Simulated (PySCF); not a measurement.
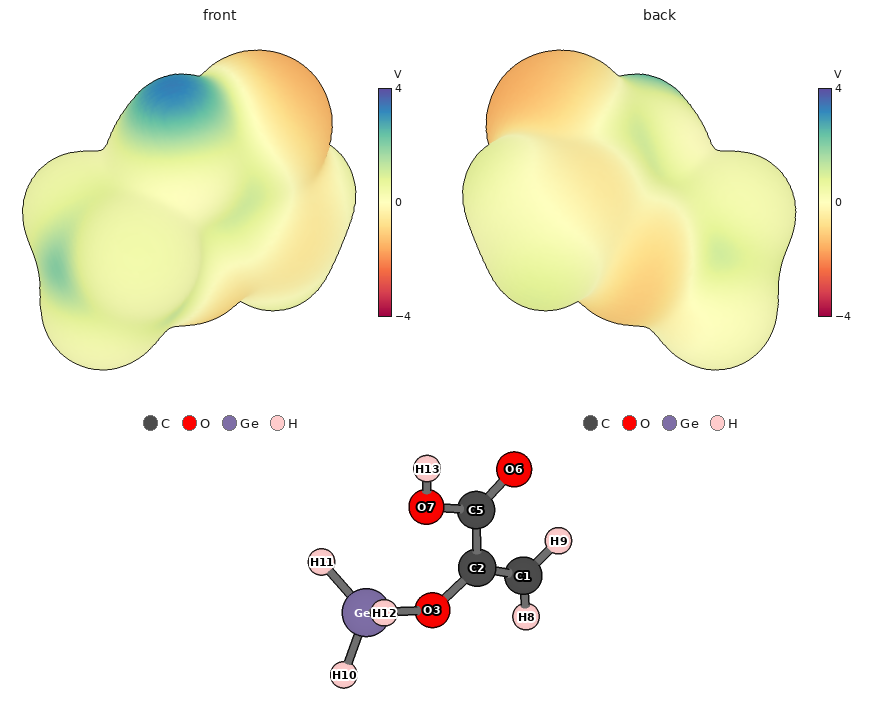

*C3H6GeO3 (SMILES C=C([O][GeH3])C(=O)O). The electrostatic potential painted on the density surface at 0.002 e/bohr³, seen from the front and from behind; the colour scale runs from red (negative) to blue (positive). The bare structure is drawn below in the same view.*

Geometry: GFN2-xTB.

All numbers below come from wB97X-D/def2-SVPD, SCF density, gas phase (PySCF).

```yaml
atoms:
  - { symbol: C, position_ang: [-1.5034, -1.5864, -0.5724] }
  - { symbol: C, position_ang: [-0.6342, -0.6333, -0.2250] }
  - { symbol: O, position_ang: [0.6215, -0.6169, -0.6983] }
  - { symbol: Ge, position_ang: [1.9848, 0.4788, -0.4184] }
  - { symbol: C, position_ang: [-1.0802, 0.4249, 0.7112] }
  - { symbol: O, position_ang: [-2.1842, 0.5247, 1.1789] }
  - { symbol: O, position_ang: [-0.1010, 1.3026, 1.0096] }
  - { symbol: H, position_ang: [-1.2240, -2.3767, -1.2445] }
  - { symbol: H, position_ang: [-2.5006, -1.5696, -0.1747] }
  - { symbol: H, position_ang: [2.9463, -0.2244, -1.3227] }
  - { symbol: H, position_ang: [2.4224, 0.4375, 1.0138] }
  - { symbol: H, position_ang: [1.6746, 1.8630, -0.9005] }
  - { symbol: H, position_ang: [-0.4265, 1.9763, 1.6253] }
```

> Describe the electrostatic potential map.

The most negative region (about −1.5 V) lies over O6, the most positive (about +3.2 V) over H13. O6 is a likely acceptor of a hydrogen bond.

> How polar is the molecule by this calculation?

Its dipole moment is 2.37 D.

Timing: the TDDFT wB97X-D/def2-SVPD run behind this (13 atoms in its input) took 98 s of wall time on one thread of Arm Neoverse N1, with a peak memory of 0.85 GiB. The host was shared with other jobs, which can slow a run.
